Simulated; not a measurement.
**Single-point calculation, with input and output: ScCuO2**

ScCuO2 (R-3m, 4 atoms in the cell), computed with DFT, PBE, plane waves, PAW, no spin polarisation.

The structure was built on a prototype by a generator; it need not be a known phase. The geometry comes from this level: r2SCAN. It belongs to a series of runs on one base structure; here: scf.mixing.beta = 1.0. Figures and captions count atoms from 1; the log counts them from 0 in places.

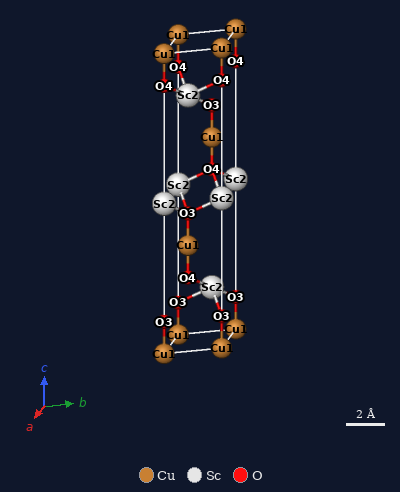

**Figure 1.** The input geometry (ball-and-stick view of the cell 3 times as large as that of the calculation, set on its symmetry axes, seen at an oblique angle; atoms are numbered from 1 in the order of the input). An atom can appear more than once, as a periodic image.

## The input
```yaml
crystal:
  lattice:
    - [1.6079294805, 0.9283385184, 5.6768701751]
    - [-1.6079294805, 0.9283385184, 5.6768701751]
    - [0.0, -1.8566770368, 5.6768701751]
  atoms:
    - { symbol: Cu, position: [0.0, 0.0, 0.0] }
    - { symbol: Sc, position: [0.5, 0.5, 0.5] }
    - { symbol: O, position: [0.1069597852, 0.1069597852, 0.1069597852] }
    - { symbol: O, position: [0.8930402148, 0.8930402148, 0.8930402148] }
kpoints:
  mp_grid: { grid: [6, 6, 6] }
hamiltonian:
  xc: pbe
scf:
  occupations: { method: fixed }
  n_extra_bands: 5
  mixing: { beta: 1.0 }
  max_iter: 65
output:
  forces: true
  stress: true
  eigenvalues: true
```

Command:
```bash
dft run input.yaml --threads 4 --pin off --max-ram 3686MiB --backend cpu --events-out ev --progress --plain --runs-dir out
```

## What the program printed
```
basis.fft_grid_basis auto: the FFT boxes are laid along the combinations [[1, 0, -1], [0, 1, -1], [0, 0, 1]] of the cell's own vectors, 3.216, 3.216 and 5.973 Å long. The dense box has 24×24×40 points. Along the cell's own vectors, as sized, it would have 40×40×40, 2.78 times as many. Of the 12 symmetry operations that the crystal satisfies within crystal.symmetry.tolerance (time reversal apart; of a slab, those that keep its plane) the dense box along the cell's own vectors carries 12, and the one as laid loses 8 of those. basis.fft_grid_basis: typed keeps the cell's own vectors: state it where this run's energies or levels are differenced outside the engine with another run's, or held beside a run that keeps those vectors.
scf.n_extra_bands = 5 over 21 filled bands (N_el = 42.0): the run solves 26 bands
Engine: dft, aarch64-unknown-linux-gnu
Pseudopotentials: kind: paw
Pseudopotential: Cu, paw, valence charge 19, recommended cutoff 420 eV (normal), Cu.paw
Pseudopotential: Sc, paw, valence charge 11, recommended cutoff 420 eV (normal), Sc.paw
Pseudopotential: O, paw, valence charge 6, recommended cutoff 420 eV (normal), O.paw
Functional definition: PBE
  parameter kappa = 0.804
  parameter beta = 0.06672455060314922
  exchange = pbe_x(kappa = kappa, mu = beta*pi^2/3)
  correlation = pbe_c(beta = beta)
Crystal: 4 atoms, lattice volume = 50.843 Å³
Basis set: ecut = 420 eV, 1003 PW (Γ), FFT grids on a1−a3, a2−a3, a3, exchange–correlation on 48×48×80 points (8 copies of the dense FFT grid, shifted against one another)
Bands: 26, of which v1, the nominal top of the filled ones, is band 21 counted from 1 (20 counted from 0)
Symmetry: 12 space group operations
Space group: R-3m (ITA 166), of the structure as read, at distance tolerance 3.7e-5 Å
k-points: 32 of 216
Non-local potential: Cu, projectors of the file, l = 0: 3, l = 1: 2, l = 2: 3, l = 3: 1
Non-local potential: Sc, projectors of the file, l = 0: 3, l = 1: 2, l = 2: 3, l = 3: 1
Non-local potential: O, projectors of the file, l = 0: 2, l = 1: 2, l = 2: 1
PAW form: soft (Blöchl's): semilocal exchange-correlation on the pseudo side does not see the compensation charge
PAW one-centre angular grid: Cu, 590 points (default); XC on 64 Gauss nodes
PAW one-centre angular grid: Sc, 590 points (default); XC on 64 Gauss nodes
PAW one-centre angular grid: O, 110 points (default); XC on 64 Gauss nodes
Initial density: superposition of atomic densities (neutral atoms: chi_scale 0, normalization atom), corrected by the library's trained network
Initial wavefunctions: pseudopotential atomic-orbital guess
Functional: x = pbe(κ = 0.804, μ = 0.2195149727645171), c = pbe(β = 0.06672455060314922)
SCF iter   1: F=—  HF=-9900.370644 eV  |F-HF|=—  |Δ(HF+E_count)|=         —  Δρ=9.89e-4  dr2=1.77e-4  ethr=1.77e-3  ⟨swp⟩=3.7  Hψ=2740  notcnv=0  defer=57
preconditioner: auto → none  [insulator: Δε(μ)=2.223 eV  Ē_g=13.443 eV  n_scr=16 (ndim 8)  ℏωp=29.5 eV  f_vac=0.016  ε∞_Penn≈5.8]
SCF iter   2: F=—  HF=-9900.371768 eV  |F-HF|=—  |Δ(HF+E_count)|=   1.12e-3  Δρ=1.44e-3  dr2=8.72e-4  ethr=4.22e-7  ⟨swp⟩=3.0  Hψ=2041  notcnv=0  defer=94
SCF iter   3: F=—  HF=-9900.371706 eV  |F-HF|=—  |Δ(HF+E_count)|=   6.25e-5  Δρ=1.27e-3  dr2=5.68e-4  ethr=4.22e-7  ⟨swp⟩=2.0  Hψ=1538  notcnv=0  defer=94
SCF iter   4: F=—  HF=-9900.371642 eV  |F-HF|=—  |Δ(HF+E_count)|=   6.34e-5  Δρ=8.38e-4  dr2=2.56e-4  ethr=4.22e-7  ⟨swp⟩=2.0  Hψ=934  notcnv=0  defer=33
SCF iter   5: F=—  HF=-9900.371591 eV  |F-HF|=—  |Δ(HF+E_count)|=   5.10e-5  Δρ=1.86e-4  dr2=1.03e-5  ethr=4.22e-7  ⟨swp⟩=2.0  Hψ=1124  notcnv=0  defer=38
SCF iter   6: F=—  HF=-9900.371468 eV  |F-HF|=—  |Δ(HF+E_count)|=   1.23e-4  Δρ=2.42e-5  dr2=3.90e-7  ethr=2.45e-8  ⟨swp⟩=2.1  Hψ=1146  notcnv=0  defer=32
SCF iter   7: F=-9900.371468 eV  HF=-9900.371468 eV  |F-HF|=5.79e-9  |Δ(HF+E_count)|=   7.27e-8  Δρ=7.24e-6  dr2=1.27e-8  ethr=2.38e-10  ⟨swp⟩=7.4  Hψ=3676  notcnv=0
SCF 1 converged in 7 iterations: F = -9900.371468 eV  dr2 = 1.27e-8
  greatest PAW one-centre occupation: 1.000 electrons in one spin orbital (limit 2), on the Cu atom at site 0 (counted from 0), in its partial waves of l = 0
```

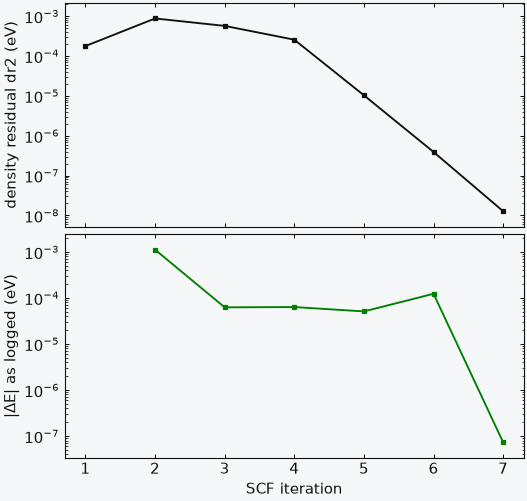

**Figure 2.** Convergence of the self-consistent field: density residual dr2 and size of the energy change against the SCF iteration. The residual comes down, with one marked jump up, by a factor of about 5, at step 2.

```
SCF converged after 7 iterations
Free energy (F): -9900.371468 eV
Harris-Foulkes:  -9900.371468 eV  (|F-HF|=5.79e-9)
Internal energy: -9900.371468 eV  (E = F + TS)
E sigma→0 (E₀):  -9900.371468 eV
Fermi energy:    9.539919 eV
--- Per-component energies (eV) ---
  E_band       = -627.013711
  E_kinetic    = 914.637038
  E_local      = -6596.072277  (includes V_loc(G=0)·N_el)
  E_nonlocal   = 569.327195
  E_hartree    = 2781.272159
  E_xc         = -342.335463
  E_vxc        = -434.153100  (∫ρ·V_xc dr)
  E_paw        = -2936.797874  (= ΣΔE_a)
  E_vpaw       = -643.309555  (= ΣTr[D̂ρ^β])
  E_aug_tail   = 0.005165  (compensation charges beyond the density's cutoff)
  E_ewald      = -4290.407411
  E_smearing   = -0.000000  (= −TS)
  E_closure    = 0.000000  (closes the sum)
  Σ components = -9900.371468   (vs F -9900.371468, Δ=0.00e0)
--- Forces (eV/Å), atoms counted from 1 ---
  atom   1  Cu     0.00000000     0.00000000    -0.00000000
  atom   2  Sc     0.00000000     0.00000000    -0.00000000
  atom   3  O      0.00000000     0.00000000     0.09565869
  atom   4  O     -0.00000000    -0.00000000    -0.09565869
  max |Σ_I F_I| component: 2.78e-17 eV/Å
--- Stress (GPa, compression-positive) ---
        2.958170      -0.000000       0.000000
       -0.000000       2.958170       0.000000
        0.000000       0.000000       4.585480
  P = ⅓ Tr σ = 3.5006 GPa (35.006 kbar)
--- Band table (eV; the first three rows and the last of 32) ---
  k-point 0: bands = ["-101.6866", "-59.2759", "-58.9794", "-58.9794", "-39.2161", "-18.0111", "-17.6459", "-17.6459", "-9.1581", "-7.8673", "2.9171", "5.0752", "5.0752", "6.3774", "6.6957", "7.4046", "7.4046", "8.2388", "8.2388", "8.6173", "8.6173", "12.0977", "12.9420", "12.9420", "13.8382", "16.0547"]
  k-point 1: bands = ["-101.6865", "-59.2758", "-58.9804", "-58.9797", "-39.2005", "-17.9703", "-17.8107", "-17.6728", "-8.9022", "-7.9868", "3.2258", "4.7350", "5.2304", "6.1757", "6.6846", "7.0730", "7.4695", "8.2144", "8.3498", "8.6867", "8.7116", "12.4440", "12.8838", "13.2927", "13.8019", "15.3574"]
  k-point 2: bands = ["-101.6864", "-59.2756", "-58.9824", "-58.9802", "-39.1692", "-18.1284", "-17.8775", "-17.7260", "-8.4672", "-8.1565", "3.8635", "4.4456", "5.2757", "5.5706", "6.4339", "6.4904", "7.7695", "8.5637", "8.6412", "8.9006", "8.9088", "12.4377", "13.2983", "13.6191", "13.8524", "15.3189"]
  k-point 31: bands = ["-101.6866", "-59.2760", "-58.9794", "-58.9794", "-39.2161", "-18.0136", "-17.6459", "-17.6459", "-8.9756", "-8.1027", "4.1988", "4.6142", "5.3171", "5.3171", "6.6420", "6.6420", "6.7753", "8.2436", "8.2436", "9.2815", "9.2815", "12.9114", "12.9114", "13.4059", "13.5906", "15.5416"]
```

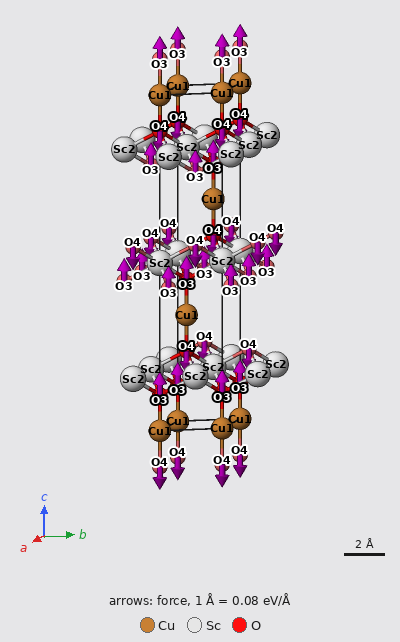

**Figure 3.** Forces on the atoms as pink arrows (ball-and-stick view of the cell 3 times as large as that of the calculation, set on its symmetry axes, seen slightly off an axis; neighbours outside the cell are drawn fainter; atoms are numbered from 1 in the order of the input). The largest act on O3, O4 (0.10 eV/Å). The geometry is not a stationary point of this energy.

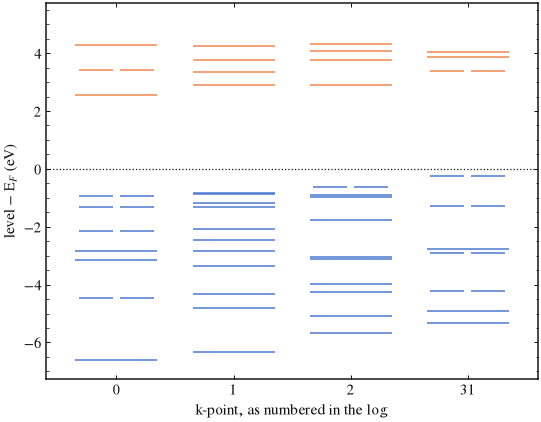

**Figure 4.** Kohn–Sham levels near the Fermi level (dotted) at the few k-points that the log prints; levels within 0.02 eV of each other stand side by side. Among these points the highest filled and lowest empty levels are 2.82 eV apart; the gap on the full mesh, 2.23 eV, has an edge at a point that isn't printed.

## Key numbers

```csv
quantity,value
outcome,converged
space group (tolerance 0.01 Å),R-3m (166)
electrons treated,42
free energy,−9900.3715 eV
Fermi energy,9.540 eV
gap on the k-point mesh,2.23 eV
pressure,3.50 GPa
largest force (length of the vector),0.096 eV/Å
hardware,"4 threads of Arm Neoverse V1, 112 GiB of memory available, shared host"
wall time,0.84 s (CPU time 2.8 s)
peak memory,0.38 GiB
```

## Notes

Settings chosen away from the usual ones: scf.mixing.beta = 1.0.
